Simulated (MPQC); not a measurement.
**CO (carbon monoxide): levels of theory compared**

We compute a comparison of 3 runs (HF/3-21G, B3LYP/6-31G*, MP2/aug-cc-pVDZ) of CO (carbon monoxide). 

Program for the calculation: MPQC 2.3.1.

2 further runs of the same task are left out: 2 set aside as unsound or not needed.

## (1) The structure to begin with

CO has 2 atoms, charge 0, and is taken as a singlet. As SMILES, `[C-]#[O+]`. Geometry: relaxed at PBE0-D4/def2-TZVP.

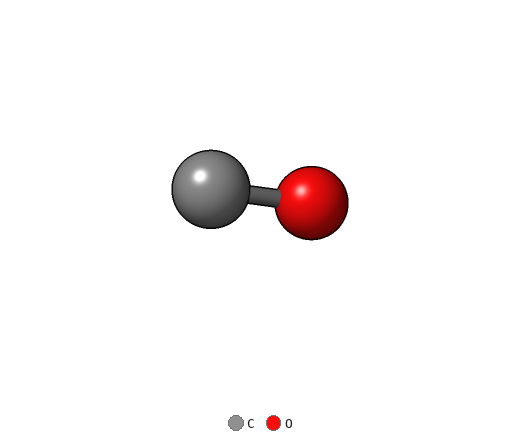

The structure, seen from a chosen angle (carbon grey, oxygen red).

## (2) Energy and gradient at HF/3-21G (run 1)

Input file job.in:

```
molecule<Molecule>: (
  symmetry = c1
  unit = angstrom
  { atoms geometry } = {
    C  [ 0.479900    -0.155100     0.247200 ]
    O  [ -0.479900     0.155100    -0.247200 ]
  }
)
basis<GaussianBasisSet>: (
  name = "3-21G"
  molecule = $:molecule
  basisdir = "."
  puream = yes
)
mpqc: (
  checkpoint = no
  savestate = no
  restart = no
  do_energy = yes
  do_gradient = yes
  optimize = no
  mole<CLHF>: (
    molecule = $:molecule
    basis = $:basis
    total_charge = 0
    memory = 1000000000
    print_evals = yes
    print_npa = yes
    maxiter = 120
    value_accuracy = 1e-08
    guess_wavefunction<CLHF>: (
      molecule = $:molecule
      total_charge = 0
      memory = 1000000000
      value_accuracy = 1e-3
      basis<GaussianBasisSet>: (
        name = "STO-3G"
        molecule = $:molecule
      )
    )
  )
)
```

The basis set 3-21G is read from a file made from the Basis Set Exchange's data (not shown).

Command:

```bash
$ mpqc job.in > job.out
```

What it wrote:

```text
MPQC: Massively Parallel Quantum Chemistry
[...]
      CLSCF::init: total charge = 0
[...]
      nbasis = 10
[...]
      iter     1 energy = -111.0483103819 delta = 6.31333e-01
[...]
  LUMO is     8   A =   0.164229
  total scf energy = -112.0932195685
[...]
Value of the MolecularEnergy: -112.0932195685
  Gradient of the MolecularEnergy:
      1   -0.0128619303
      2    0.0041568772
      3   -0.0066252744
      4    0.0128619303
      5   -0.0041568772
      6    0.0066252744
  Function Parameters:
    value_accuracy    = 3.335277e-09 (1.000000e-08) (computed)
    gradient_accuracy = 3.335277e-07 (1.000000e-06) (computed)
    hessian_accuracy  = 0.000000e+00 (1.000000e-04)
[...]
      symmetry = c1
[...]
```

Run time: 0.1 s. Hardware: 1 thread of Arm Neoverse V2, shared host.

## (3) Energy and forces at B3LYP/6-31G(d) (spherical functions) (run 2)

Input file input.in:

```
% emacs should use -*- KeyVal -*- mode
molecule<Molecule>: (
  symmetry = c1
  unit = angstrom
  { atoms geometry } = {
    C  [ 0.479900    -0.155100     0.247200 ]
    O  [ -0.479900     0.155100    -0.247200 ]
  }
)
basis<GaussianBasisSet>: (
  name = "6-31G*"
  molecule = $:molecule
  basisdir = "."
  puream = yes
)
mpqc: (
  checkpoint = no
  savestate = no
  restart = no
  do_energy = yes
  do_gradient = yes
  optimize = no
  mole<CLKS>: (
    molecule = $:molecule
    basis = $:basis
    total_charge = 0
    memory = 1000000000
    print_evals = yes
    print_npa = yes
    maxiter = 120
    value_accuracy = 1e-08
    functional<StdDenFunctional>: ( name = "B3LYP" )
    integrator<RadialAngularIntegrator>: ( grid = xfine )
    guess_wavefunction<CLHF>: (
      molecule = $:molecule
      total_charge = 0
      memory = 1000000000
      value_accuracy = 1e-3
      basis<GaussianBasisSet>: (
        name = "STO-3G"
        molecule = $:molecule
      )
    )
  )
)
```

The basis set 6-31G* is read from a file made from the Basis Set Exchange's data (not shown).

Command:

```bash
$ mpqc input.in > input.out
```

What it wrote:

```text
MPQC: Massively Parallel Quantum Chemistry
[...]
      CLSCF::init: total charge = 0
[...]
      nbasis = 10
[...]
      iter     1 energy = -111.0483103819 delta = 6.31333e-01
[...]
  Integrated electron density error = -0.000078535092
  iter     1 energy = -113.1353844791 delta = 1.97403e-01
  Integrated electron density error = 0.000006845985
  iter     2 energy = -113.2777586129 delta = 5.16365e-02
[...]
  Integrated electron density error = -0.000000105097
  iter     8 energy = -113.3064263944 delta = 7.97074e-06
  Integrated electron density error = -0.000000105048
  iter     9 energy = -113.3064263952 delta = 1.45686e-06
  Integrated electron density error = -0.000000105047
  iter    10 energy = -113.3064263952 delta = 4.18157e-08
[...]
  LUMO is     8   A =  -0.015474
  total scf energy = -113.3064263952
[...]
  Integrated electron density error = -0.000000105616
  Total Gradient:
[...]
Value of the MolecularEnergy: -113.3064263952
  Gradient of the MolecularEnergy:
      1   -0.0310157278
      2    0.0100239963
      3   -0.0159771318
      4    0.0310157278
      5   -0.0100239963
      6    0.0159771318
  Closed Shell Kohn-Sham (CLKS) Parameters:
    Function Parameters:
      value_accuracy    = 6.734052e-09 (1.000000e-08) (computed)
      gradient_accuracy = 6.734052e-07 (1.000000e-06) (computed)
      hessian_accuracy  = 0.000000e+00 (1.000000e-04)
[...]
        symmetry = c1
[...]
```

It took 1.6 s on 1 thread of Arm Neoverse V2, shared host.

## (4) Energy and forces at MP2/aug-cc-pVDZ (run 3)

Input file run.in:

```
% emacs should use -*- KeyVal -*- mode
molecule<Molecule>: (
   symmetry = c1
   unit = angstrom
   { atoms geometry } = {
      C  [ 0.479900    -0.155100     0.247200 ]
      O  [ -0.479900     0.155100    -0.247200 ]
   }
)
basis<GaussianBasisSet>: (
   name = "aug-cc-pVDZ"
   molecule = $:molecule
   basisdir = "."
   puream = yes
)
mpqc: (
   checkpoint = no
   savestate = no
   restart = no
   do_energy = yes
   do_gradient = yes
   optimize = no
   mole<MBPT2>: (
      molecule = $:molecule
      basis = $:basis
      memory = 1000000000
      method = mp
      nfzc = 2
      reference<CLHF>: (
         molecule = $:molecule
         basis = $:basis
         total_charge = 0
         memory = 1000000000
         print_evals = yes
         maxiter = 120
         value_accuracy = 1e-08
         guess_wavefunction<CLHF>: (
            molecule = $:molecule
            total_charge = 0
            memory = 1000000000
            value_accuracy = 1e-3
            basis<GaussianBasisSet>: (
               name = "MINI (Huzinaga)"
               molecule = $:molecule
            )
         )
      )
   )
)
```

The basis set aug-cc-pVDZ is read from a file made from the Basis Set Exchange's data (not shown).

Command:

```bash
$ mpqc -o run.out run.in
```

What it wrote:

```text
MPQC: Massively Parallel Quantum Chemistry
[...]
      CLSCF::init: total charge = 0
[...]
      nbasis = 10
[...]
      iter     1 energy = -111.7507638840 delta = 6.21694e-01
[...]
  LUMO is     8   A =   0.079452
  total scf energy = -112.7550724139
[...]
  MP2 correlation energy [au]:         -0.298366677405
  MP2 energy [au]:                   -113.053439091275
[...]
Value of the MolecularEnergy: -113.0534390913
  Gradient of the MolecularEnergy:
      1   -0.0532279679
      2    0.0172028711
      3   -0.0274181156
      4    0.0532279679
      5   -0.0172028711
      6    0.0274181156
[...]
        symmetry = c1
[...]
```

Wall time 1.6 s (1 thread of Arm Neoverse V2, shared host).

## (5) All runs side by side

| run | level | integration grid | starting guess | energy (Eh) | HOMO energy (eV) | LUMO energy (eV) | HOMO–LUMO gap (eV) | wall time |
| --- | --- | --- | --- | --- | --- | --- | --- | --- |
| 1 | HF/3-21G | – | STO-3G | -112.093220 | -14.77 | 4.47 | 19.24 | 0.1 s |
| 2 | B3LYP/6-31G* (spherical functions) | xfine | STO-3G | -113.306426 | -10.05 | -0.42 | 9.63 | 1.6 s |
| 3 | MP2/aug-cc-pVDZ | – | MINI (Huzinaga) | -113.053439 | -15.08 | 2.16 | 17.24 | 1.6 s |

## (6) Results

| quantity | value |
| --- | --- |
| run 3: total energy | -113.05344 Eh |
| run 3: HOMO energy (Hartree–Fock orbitals) | -15.08 eV |
| run 3: LUMO energy (Hartree–Fock orbitals) | 2.16 eV |
| run 3: HOMO–LUMO gap (Hartree–Fock orbitals) | 17.24 eV |
| run 3: correlation energy (2 core orbitals frozen) | -298.4 mEh |
| run 3: largest force on an atom | 3.203 eV/Å |

All runs together took 3.3 s, the longest 1.6 s.
